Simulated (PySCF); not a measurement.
| atom | x (Å) | y (Å) | z (Å) |
| --- | --- | --- | --- |
| C | -3.3244 | -0.2515 | 0.6494 |
| C | -2.5968 | -0.3259 | -0.6947 |
| C | -1.1286 | -0.1611 | -0.5071 |
| C | -0.3905 | 1.0002 | -0.5935 |
| N | 0.8945 | 0.6537 | -0.3067 |
| C | 2.0464 | 1.3510 | -0.2399 |
| F | 1.9524 | 2.6673 | -0.4985 |
| C | 3.2252 | 0.7528 | 0.0722 |
| C | 3.2399 | -0.6341 | 0.3330 |
| C | 2.0884 | -1.3668 | 0.2731 |
| C | 0.8825 | -0.7301 | -0.0517 |
| N | -0.3371 | -1.2056 | -0.1755 |
| H | -3.1646 | 0.7183 | 1.1161 |
| H | -2.9479 | -1.0232 | 1.3160 |
| H | -4.3928 | -0.3978 | 0.5094 |
| H | -2.9681 | 0.4549 | -1.3611 |
| H | -2.7812 | -1.2997 | -1.1500 |
| H | -0.6752 | 2.0034 | -0.8342 |
| H | 4.1251 | 1.3417 | 0.1155 |
| H | 4.1772 | -1.1048 | 0.5813 |
| H | 2.0668 | -2.4255 | 0.4671 |

Geometry: GFN2-xTB.

Computed with PySCF, PBE0/pcSseg-1, SCF density, gas phase, non-relativistic.

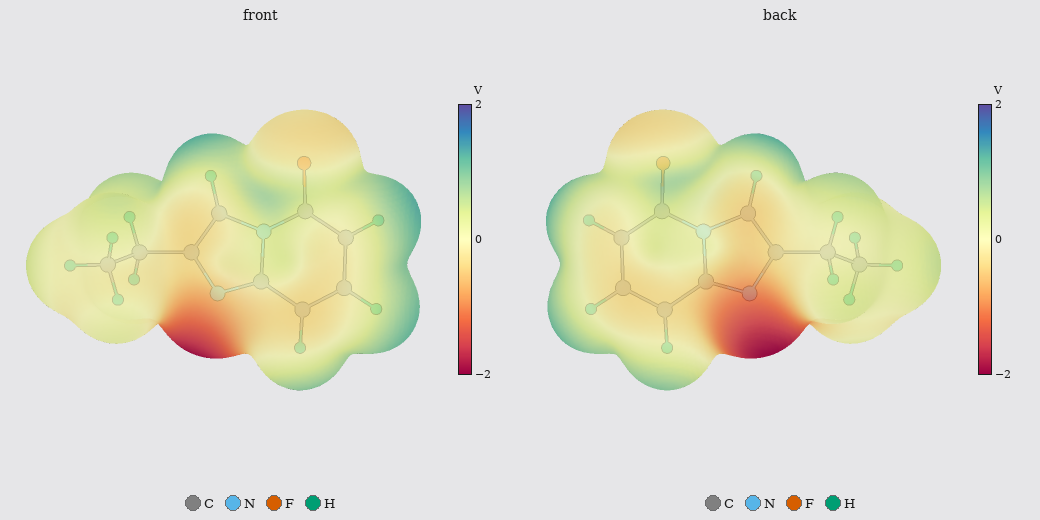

C9H9FN2 (SMILES CCc1cn2c(F)cccc2n1). The electrostatic potential painted on the density surface at 0.002 e/bohr³, seen from the front and from behind; red is negative and blue positive.

> Where is the surface potential most negative and most positive?

The most negative region (about −1.9 V) lies over N12, the most positive (about +1.2 V) over H18 and H19. N12 is a likely acceptor of a hydrogen bond.

The PBE0/pcSseg-1 NMR shielding run behind this (21 atoms in its input) took 2.1 min of wall time on one thread of Arm Neoverse N1, with a peak memory of 1.1 GiB. The host was shared with other jobs.
